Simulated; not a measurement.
# 3-layer 1T-ZrS2 (AA) in a perpendicular field, part 2 of 3

Aim: how the 3-layer 1T-ZrS2 (AA) screens a field along its normal, and what the field does to its bands. A positive field points along +c.

Plane-wave DFT, PBE-D3(BJ), built-in PAW.

So far. Step 2 (Relaxation): The lattice constant a goes from 3.680 to 3.639 Å.

## (3) Single point, field 0, start network

A sawtooth potential applies the field, turning back in the middle of the vacuum. With the dipole correction the typed value is the field outside the slab. The induced dipole is small, so the SCF threshold is tight.

The cell differs from the one that the last finished run ended in (c 61.952 → 32.383 Å).

File input.yaml:

```yaml
crystal:
  lattice:
    - [3.6393125008, 0.0, 0.0]
    - [-1.8196562504, 3.151737078, 0.0]
    - [0.0, 0.0, 32.3834526871]
  atoms:
    - { symbol: S, position: [0.6666666667, 0.3333333333, 0.2779197168] }
    - { symbol: Zr, position: [0.0, 0.0, 0.3230807365] }
    - { symbol: S, position: [0.3333333333, 0.6666666667, 0.3681475581] }
    - { symbol: S, position: [0.6666666667, 0.3333333333, 0.4549555507] }
    - { symbol: Zr, position: [0.0, 0.0, 0.5] }
    - { symbol: S, position: [0.3333333333, 0.6666666667, 0.5450444493] }
    - { symbol: S, position: [0.6666666667, 0.3333333333, 0.6318524419] }
    - { symbol: Zr, position: [0.0, 0.0, 0.6769192635] }
    - { symbol: S, position: [0.3333333333, 0.6666666667, 0.7220802832] }
kpoints:
  mp_grid: { grid: [18, 18, 1] }
  band_path:
    path: [[0, 0, 0], [0.5, 0, 0], [0.33333333, 0.33333333, 0], [0, 0, 0]]
    npoints: 16
hamiltonian:
  xc: pbe
  dispersion: d3bj
scf:
  occupations: { method: fermi_dirac, width: 0.02585 }
  convergence: { dr2_threshold: 1.0e-10 }
efield:
  axis: 3
  dipole_correction: true
  ramp_position: 0.97
  ramp_width: 0.06
  amplitude: 0
output:
  dos: { projected: true, e_range: [-6, 5] }
  write_potential: true
  write_density: true
  volumetric_format: npy
  elf: true
```

Command:

```console
$ dft run input.yaml --threads 4 --pin off --max-ram 8192MiB --backend cpu --events-out ev --progress --plain --runs-dir out
```

Numbers of over 12 decimals in the logs are rounded to 6 here.

The log of the run:

```text
[...]
Crystal: 9 atoms, lattice volume = 371.443 Å³
Basis set: ecut = 420 eV, 7153 PW (Γ)
Bands: 45, of which v1, the nominal top of the filled ones, is band 36 counted from 1 (35 counted from 0)
Symmetry: 6 space group operations
k-points: 37 of 324 (time reversal used)
[...]
SCF iter   1: F=—  HF=-17980.695967 eV  |F-HF|=—  |Δ(HF+E_count)|=         —  Δρ=1.21e-3  dr2=2.94e-2  ethr=1.77e-3  p=0.000 e·Å  D=1.26e-13 V/Å  ΔV_dip=-0.00 eV  dr2_dipole=1.69e-9  V_vac-E_F(+/−)=5.70/5.70 eV  ⟨swp⟩=6.9  Hψ=7187  notcnv=0  defer=3
efield: sawtooth ramp at fractional position 0.9700 (set: `efield.ramp_position`, or a place that a band, a saddle search or an elastic batch's reference lends), width 0.0600; the density the first Hamiltonian is built on has a dipole p = 0.000 e·Å; the dipole correction subtracts the counter field D = 1.26e-13 V/Å, which shifts the + side's vacuum level by -0.00 eV against the − side's; the planar-averaged density in the ramp window peaks in size at 1.1e-5 e/Å³
[...]
SCF iter   2: F=—  HF=-17980.696329 eV  |F-HF|=—  |Δ(HF+E_count)|=   3.62e-4  Δρ=7.15e-4  dr2=4.37e-3  ethr=4.08e-5  p=-0.000 e·Å  D=-4.88e-6 V/Å  ΔV_dip=0.00 eV  dr2_dipole=8.39e-10  V_vac-E_F(+/−)=5.83/5.83 eV  ⟨swp⟩=2.5  Hψ=2913  notcnv=0  defer=110
[...]
SCF iter  12: F=-17980.697056 eV  HF=-17980.697056 eV  |F-HF|=2.91e-11  |Δ(HF+E_count)|=  3.64e-12  Δρ=4.55e-8  dr2=1.00e-11  ethr=1.00e-12  p=-0.000 e·Å  D=-2.84e-8 V/Å  ΔV_dip=0.00 eV  dr2_dipole=1.75e-14  V_vac-E_F(+/−)=5.88/5.88 eV  ⟨swp⟩=1.6  Hψ=3584  notcnv=0
SCF 1 converged in 12 iterations: F = -17980.697056 eV  dr2 = 1.00e-11
[...]
NSCF: frozen V_eff on 49 k-points
efield: sawtooth ramp at fractional position 0.9700 (kept from the solve that this one continues, or follows in the run), width 0.0600; the density the first Hamiltonian is built on has a dipole p = -0.000 e·Å; the dipole correction subtracts the counter field D = -2.84e-8 V/Å, which shifts the + side's vacuum level by +0.00 eV against the − side's; the planar-averaged density in the ramp window peaks in size at 2.9e-7 e/Å³
WARN: The output density's exchange-correlation potential varies sharply where the density is thin. Do not read a vacuum level from v_tot or v_xc, or from such a field of the output density. On a cell that repeats whose density bears no net charge and no dipole along the vacuum's axis use v_es (v_loc + v_h of the components); under efield.dipole_correction with no amplitude use v_es + v_field, which holds any externa [...]
SCF converged after 12 iterations
Free energy (F): -17980.697056 eV
[...]
Internal energy: -17980.697056 eV  (E = F + TS)
E sigma→0 (E₀):  -17980.697056 eV
Fermi energy:    1.469719 eV
Dipole field:    D = 0.000000 V/Å  (p = 0.000000 e·Å, saw-weighted, corrected)
Work function:   Φ+ = 5.8794 eV   Φ− = 5.8794 eV
Levels:          The Fermi level and band energies are counted from a zero that moves with the ramp; work functions are not
[...]
--- Band table (eV; the first three rows and the last of 37) ---
  k-point 0: bands = [... 32 lower, 0.9220, 0.9220, 0.9761, 0.9761, 2.6008, 2.6008, 2.6274, 2.6274, ... 5 higher]
  k-point 1: bands = [... 32 lower, 0.7485, 0.8221, 0.8823, 0.9261, 2.6402, 2.6717, 2.6889, 2.7183, ... 5 higher]
  k-point 2: bands = [... 32 lower, 0.4896, 0.5956, 0.6649, 0.9479, 2.6592, 2.6933, 2.7104, 3.0073, ... 5 higher]
  k-point 36: bands = [... 32 lower, -0.7979, -0.7979, -0.6588, -0.4293, 3.3445, 3.4012, 3.4376, 3.9563, ... 5 higher]
```

The job ended after 24 s (4 threads of Intel Xeon Platinum 8488C (Sapphire Rapids), shared host; peak memory 1.2 GiB).

Numbers from this step:

```yaml
gap_on_the_k_mesh: 0.9734 eV
dipole_along_the_normal: 2.10e-7 e·Å
gap_along_the_path: 0.9734 eV
smallest_direct_gap_along_the_path: 1.625 eV
ionisation_energy_upper_face: 6.373 eV
electron_affinity_upper_face: 5.400 eV
gap_the_smaller_of_path_and_mesh: 0.9734 eV
```

Running mean over a fixed 2.7 Å (it still follows the layers) of the planar mean; the ramp of the sawtooth is left out. The electron's electrostatic potential energy less the Fermi level by z:

| z (Å) | electron's electrostatic potential energy less the Fermi level (eV) |
| --- | --- |
| 4 | 5.88 |
| 6 | 5.85 |
| 8 | 1.61 |
| 10 | -8.32 |
| 12 | -3.28 |
| 14 | -0.110 |
| 16 | -8.57 |
| 18 | -1.63 |
| 20 | -1.08 |
| 22 | -8.57 |
| 24 | -0.0708 |
| 26 | 5.79 |
| 28 | 5.88 |

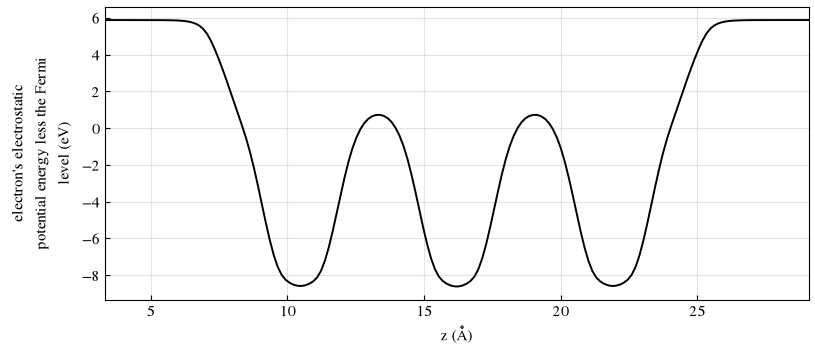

Electron's electrostatic potential energy less the Fermi level, plotted against z.

The density of states has structure finer than the step of the table below, so its rows give means over 0.5 eV, whole bins alone (the curve runs from -6 to 1.94 eV). Peaks (eV: height): -3.96: 11.6, -3.77: 21.9, -3.35: 13.3, -2.99: 27.6, -2.86: 27.4, -2.66: 19.7, -2.53: 16.5.

Density of states against energy, zero at the Fermi level of the run, which the smearing sets inside the gap; means over each step:

| energy (eV) | density of states (states/eV a cell) |
| --- | --- |
| -5.5 | 0 |
| -5.0 | 1.00 |
| -4.5 | 6.01 |
| -4.0 | 8.95 |
| -3.5 | 8.66 |
| -3.0 | 13.8 |
| -2.5 | 11.3 |
| -2.0 | 7.21 |
| -1.5 | 9.45 |
| -1.0 | 4.81 |
| -0.5 | 1.09 |
| 0.0 | 0 |
| 0.5 | 1.22 |
| 1.0 | 5.26 |
| 1.5 | 6.29 |

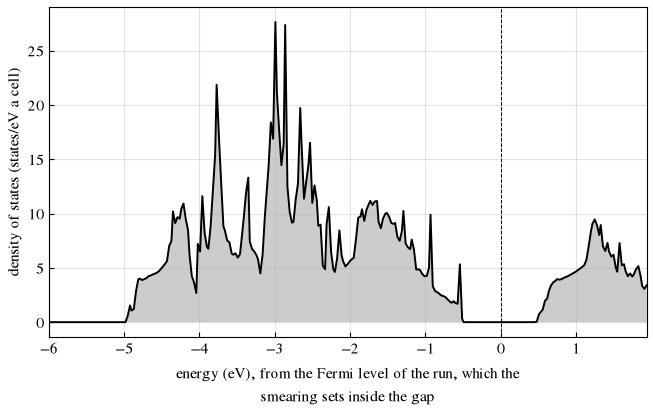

Density of states against energy.

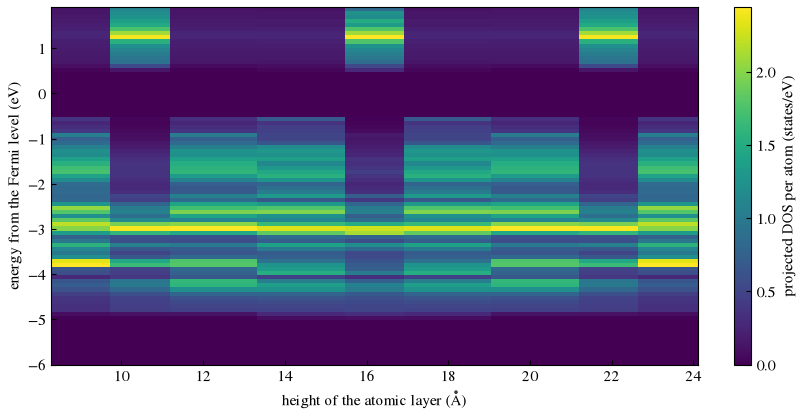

Projected DOS per atom over height of the atomic layer and energy from the Fermi level. Layers: S Zr S S Zr S S Zr S from below.

Electronic bands along the path, in eV, zero at the Fermi level of the run, which the smearing sets inside the gap:

| point | band 33 | band 34 | band 35 | band 36 | band 37 | band 38 | band 39 | band 40 |
| --- | --- | --- | --- | --- | --- | --- | --- | --- |
| Γ | -0.55 | -0.55 | -0.49 | -0.49 | 1.13 | 1.13 | 1.16 | 1.16 |
| M | -1.62 | -1.47 | -1.35 | -1.28 | 0.48 | 0.57 | 0.62 | 2.93 |
| K | -2.27 | -2.27 | -2.13 | -1.90 | 1.87 | 1.93 | 1.97 | 2.49 |
| Γ | -0.55 | -0.55 | -0.49 | -0.49 | 1.13 | 1.13 | 1.16 | 1.16 |

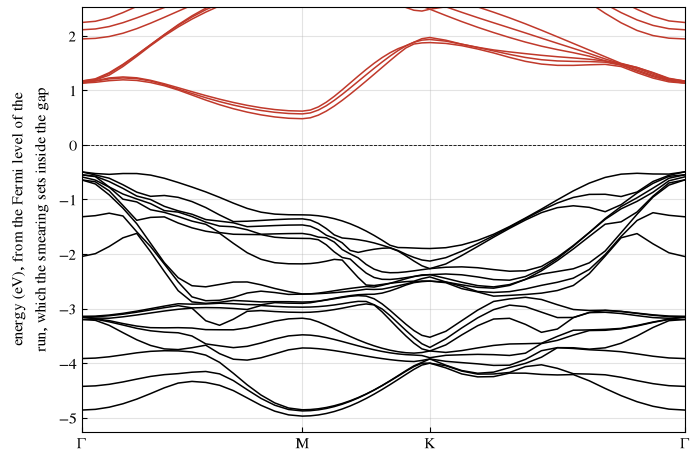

Electronic bands along the path; lines of filled and empty bands in two colours.

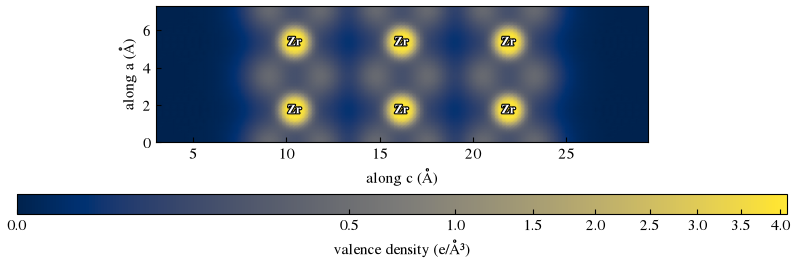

Valence density in the ca plane at fractional y = 0.000, with atoms of Zr within 0.2 Å of it. It is the smooth field of the valence electrons, not physical close to the nuclei. The map starts off the cell's origin, so that atoms lie inside it. The colour scale is stretched toward low values. The far vacuum is left out of the map.

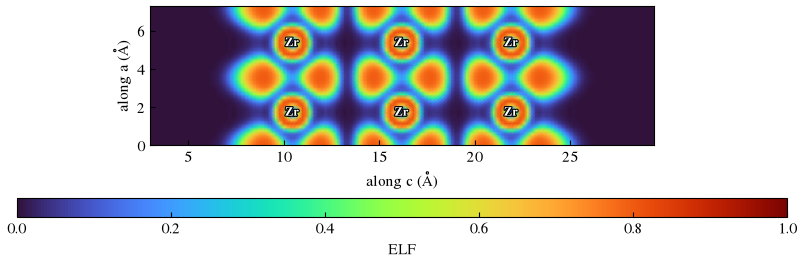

ELF in the ca plane at fractional y = 0.000, with atoms of Zr within 0.2 Å of it. It is the smooth field of the valence electrons, not physical close to the nuclei. The map starts off the cell's origin, so that atoms lie inside it. The far vacuum is left out of the map.

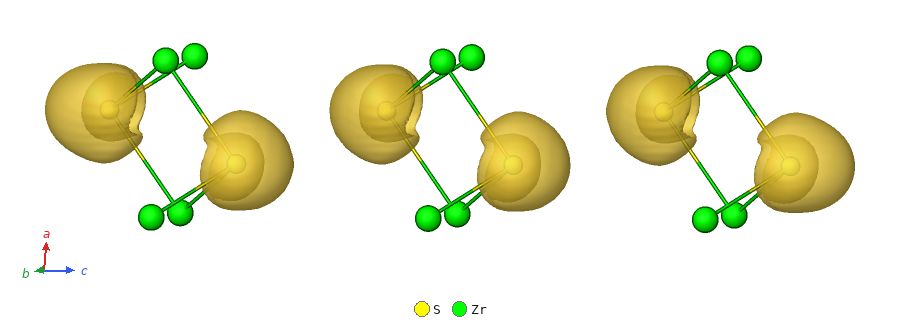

Surface of ELF = 0.83.

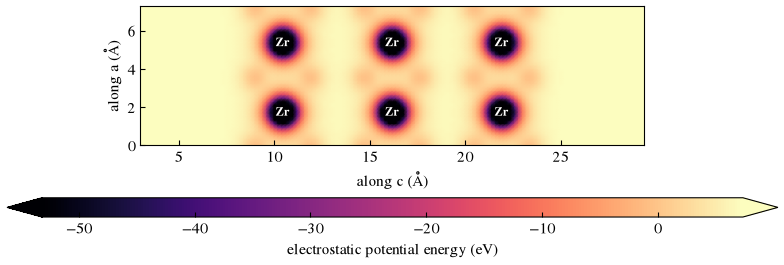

Electrostatic potential energy in the ca plane at fractional y = 0.000, with atoms of Zr within 0.2 Å of it. With pseudopotentials it is smooth inside the atoms' cores, unlike the true potential. The map starts off the cell's origin, so that atoms lie inside it. The far vacuum is left out of the map.

The gap is 0.97 eV, with the valence edge 6.37 eV and the conduction edge 5.40 eV under the upper vacuum level.

## (4) Single point, field 0.05 V/Å

Edit input.yaml of step 3 so:

```diff
@@ -31,5 +31,4 @@
   ramp_width: 0.06
-  amplitude: 0
+  amplitude: 0.05
 output:
-  dos: { projected: true, e_range: [-6, 5] }
   write_potential: true
@@ -37,2 +36 @@
   volumetric_format: npy
-  elf: true
```

The log of the run:

```text
[...]
Crystal: 9 atoms, lattice volume = 371.443 Å³
Basis set: ecut = 420 eV, 7153 PW (Γ)
Bands: 45, of which v1, the nominal top of the filled ones, is band 36 counted from 1 (35 counted from 0)
Symmetry: 6 space group operations
k-points: 37 of 324 (time reversal used)
[...]
k-point 0: bands = [... 32 lower, 0.9108, 0.9108, 0.9952, 0.9952, 2.5774, 2.5774, 2.6152, 2.6152, ... 5 higher]
  k-point 1: bands = [... 32 lower, 0.7621, 0.8123, 0.8998, 0.9282, 2.6190, 2.6604, 2.6964, 2.7213, ... 5 higher]
  k-point 2: bands = [... 32 lower, 0.4819, 0.5875, 0.6804, 0.9497, 2.6386, 2.6818, 2.7424, 2.9839, ... 5 higher]
  k-point 36: bands = [... 32 lower, -0.7953, -0.7830, -0.6600, -0.4248, 3.3306, 3.3919, 3.4607, 3.9458, ... 5 higher]
[key lines of the parts left out:]
SCF converged after 14 iterations
Free energy (F): -17980.698198 eV
Fermi energy:    1.467519 eV
Dipole field:    D = 0.022249 V/Å  (p = 0.045671 e·Å, saw-weighted, corrected)
```

Wall time 24 s (4 threads); peak memory 1.1 GiB.

The dipole is 0.0457 e·Å, and the gap 0.943 eV.

## (5) Atoms held, field -0.05 V/Å

Edit input.yaml of step 4 so:

```diff
@@ -31,3 +31,3 @@
   ramp_width: 0.06
-  amplitude: 0.05
+  amplitude: -0.05
 output:
```

The log of the run:

```text
[...]
Crystal: 9 atoms, lattice volume = 371.443 Å³
Basis set: ecut = 420 eV, 7153 PW (Γ)
Bands: 45, of which v1, the nominal top of the filled ones, is band 36 counted from 1 (35 counted from 0)
Symmetry: 6 space group operations
k-points: 37 of 324 (time reversal used)
[...]
k-point 0: bands = [... 32 lower, 0.9108, 0.9108, 0.9952, 0.9952, 2.5774, 2.5774, 2.6152, 2.6152, ... 5 higher]
  k-point 1: bands = [... 32 lower, 0.7621, 0.8123, 0.8998, 0.9282, 2.6190, 2.6604, 2.6964, 2.7213, ... 5 higher]
  k-point 2: bands = [... 32 lower, 0.4819, 0.5875, 0.6804, 0.9497, 2.6386, 2.6818, 2.7424, 2.9839, ... 5 higher]
  k-point 36: bands = [... 32 lower, -0.7953, -0.7830, -0.6600, -0.4248, 3.3306, 3.3919, 3.4607, 3.9458, ... 5 higher]
[key lines of the parts left out:]
SCF converged after 14 iterations
Free energy (F): -17980.698198 eV
Fermi energy:    1.467520 eV
Dipole field:    D = -0.022249 V/Å  (p = -0.045672 e·Å, saw-weighted, corrected)
```

The job ended after 24 s (4 threads; peak memory 1.1 GiB).

The dipole is -0.0457 e·Å, and the gap 0.943 eV.

## (6) Single point, field 0.1 V/Å

Edit input.yaml of step 5 so:

```diff
@@ -29,5 +29,5 @@
   dipole_correction: true
-  ramp_position: 0.97
-  ramp_width: 0.06
-  amplitude: -0.05
+  ramp_position: 0.9614
+  ramp_width: 0.0772
+  amplitude: 0.1
 output:
```

The log of the run:

```text
[...]
Crystal: 9 atoms, lattice volume = 371.443 Å³
Basis set: ecut = 420 eV, 7153 PW (Γ)
Bands: 45, of which v1, the nominal top of the filled ones, is band 36 counted from 1 (35 counted from 0)
Symmetry: 6 space group operations
k-points: 37 of 324 (time reversal used)
[...]
k-point 0: bands = [... 32 lower, 0.8976, 0.8976, 1.0314, 1.0314, 2.5348, 2.5348, 2.6135, 2.6135, ... 5 higher]
  k-point 1: bands = [... 32 lower, 0.7914, 0.7998, 0.9345, 0.9347, 2.5779, 2.6547, 2.6579, 2.7334, ... 5 higher]
  k-point 2: bands = [... 32 lower, 0.4617, 0.5760, 0.7132, 0.9549, 2.5979, 2.6790, 2.7853, 2.9409, ... 5 higher]
  k-point 36: bands = [... 32 lower, -0.7787, -0.7540, -0.6630, -0.4119, 3.2969, 3.3860, 3.4998, 3.9246, ... 5 higher]
[key lines of the parts left out:]
SCF converged after 15 iterations
Free energy (F): -17980.701623 eV
Fermi energy:    1.464000 eV
Dipole field:    D = 0.044500 V/Å  (p = 0.091347 e·Å, saw-weighted, corrected)
```

Elapsed: 23 s, on 4 threads; peak memory 1.1 GiB; 91 s of CPU time.

The dipole is 0.0913 e·Å, and the gap 0.879 eV.

## (7) Atoms held, field -0.1 V/Å

Edit input.yaml of step 6 so:

```diff
@@ -31,3 +31,3 @@
   ramp_width: 0.0772
-  amplitude: 0.1
+  amplitude: -0.1
 output:
```

The log of the run:

```text
[...]
Crystal: 9 atoms, lattice volume = 371.443 Å³
Basis set: ecut = 420 eV, 7153 PW (Γ)
Bands: 45, of which v1, the nominal top of the filled ones, is band 36 counted from 1 (35 counted from 0)
Symmetry: 6 space group operations
k-points: 37 of 324 (time reversal used)
[...]
k-point 0: bands = [... 32 lower, 0.8976, 0.8976, 1.0314, 1.0314, 2.5348, 2.5348, 2.6135, 2.6135, ... 5 higher]
  k-point 1: bands = [... 32 lower, 0.7914, 0.7998, 0.9345, 0.9347, 2.5779, 2.6547, 2.6579, 2.7334, ... 5 higher]
  k-point 2: bands = [... 32 lower, 0.4617, 0.5760, 0.7132, 0.9549, 2.5979, 2.6790, 2.7853, 2.9409, ... 5 higher]
  k-point 36: bands = [... 32 lower, -0.7787, -0.7540, -0.6630, -0.4119, 3.2969, 3.3860, 3.4998, 3.9246, ... 5 higher]
[key lines of the parts left out:]
SCF converged after 14 iterations
Free energy (F): -17980.701623 eV
Fermi energy:    1.463998 eV
Dipole field:    D = -0.044498 V/Å  (p = -0.091342 e·Å, saw-weighted, corrected)
```

It took 25 s on 4 threads; peak memory 1.1 GiB; 96 s of CPU time.

The dipole is -0.0913 e·Å, and the gap 0.879 eV.

## (8) Atoms held, field 0.2 V/Å

Edit input.yaml of step 7 so:

```diff
@@ -31,3 +31,3 @@
   ramp_width: 0.0772
-  amplitude: -0.1
+  amplitude: 0.2
 output:
```

The log of the run:

```text
[...]
Crystal: 9 atoms, lattice volume = 371.443 Å³
Basis set: ecut = 420 eV, 7153 PW (Γ)
Bands: 45, of which v1, the nominal top of the filled ones, is band 36 counted from 1 (35 counted from 0)
Symmetry: 6 space group operations
k-points: 37 of 324 (time reversal used)
[...]
k-point 0: bands = [... 32 lower, 0.8865, 0.9042, 1.1140, 1.1140, 2.4454, 2.4454, 2.6124, 2.6124, ... 5 higher]
  k-point 1: bands = [... 32 lower, 0.7883, 0.8583, 0.9618, 1.0160, 2.4891, 2.5656, 2.6565, 2.7321, ... 5 higher]
  k-point 2: bands = [... 32 lower, 0.4689, 0.5642, 0.7926, 0.9754, 2.5093, 2.6775, 2.8512, 2.8733, ... 5 higher]
  k-point 36: bands = [... 32 lower, -0.7244, -0.6744, -0.6715, -0.3669, 3.2132, 3.3824, 3.5850, 3.8617, ... 5 higher]
[key lines of the parts left out:]
SCF converged after 15 iterations
Free energy (F): -17980.715327 eV
Fermi energy:    1.461671 eV
Dipole field:    D = 0.089024 V/Å  (p = 0.182742 e·Å, saw-weighted, corrected)
```

The job ended after 26 s (4 threads; peak memory 1.1 GiB; 1.7 min of CPU time).

The dipole is 0.183 e·Å, and the gap 0.719 eV.

## (9) Single point, field -0.2 V/Å

Edit input.yaml of step 8 so:

```diff
@@ -31,3 +31,3 @@
   ramp_width: 0.0772
-  amplitude: 0.2
+  amplitude: -0.2
 output:
```

The log of the run:

```text
[...]
Crystal: 9 atoms, lattice volume = 371.443 Å³
Basis set: ecut = 420 eV, 7153 PW (Γ)
Bands: 45, of which v1, the nominal top of the filled ones, is band 36 counted from 1 (35 counted from 0)
Symmetry: 6 space group operations
k-points: 37 of 324 (time reversal used)
[...]
k-point 0: bands = [... 32 lower, 0.8865, 0.9042, 1.1140, 1.1140, 2.4454, 2.4454, 2.6124, 2.6124, ... 5 higher]
  k-point 1: bands = [... 32 lower, 0.7883, 0.8584, 0.9618, 1.0160, 2.4891, 2.5656, 2.6565, 2.7321, ... 5 higher]
  k-point 2: bands = [... 32 lower, 0.4689, 0.5642, 0.7926, 0.9754, 2.5093, 2.6775, 2.8512, 2.8733, ... 5 higher]
  k-point 36: bands = [... 32 lower, -0.7244, -0.6744, -0.6715, -0.3669, 3.2132, 3.3824, 3.5851, 3.8617, ... 5 higher]
[key lines of the parts left out:]
SCF converged after 15 iterations
Free energy (F): -17980.715327 eV
Fermi energy:    1.461671 eV
Dipole field:    D = -0.089025 V/Å  (p = -0.182744 e·Å, saw-weighted, corrected)
```

Elapsed: 27 s, on 4 threads; peak memory 1.1 GiB.

The dipole is -0.183 e·Å, and the gap 0.719 eV.

(Part 2 of 3 ends here.)

[Logs are printed without paths, hosts, clocks, repeated set-up lines and the standing remarks that a program may print on its own settings, such as how far it seeks lower states.]

[Hosts, paths, dates, database ids (printed as entryN), source tags and the programs' standing remarks are cut or masked in the printed files.]

[Maps of the electrostatic potential energy from the program leave out the sawtooth potential of an applied field or a dipole correction, so their vacuum need not be flat; planar profiles and work functions include it.]
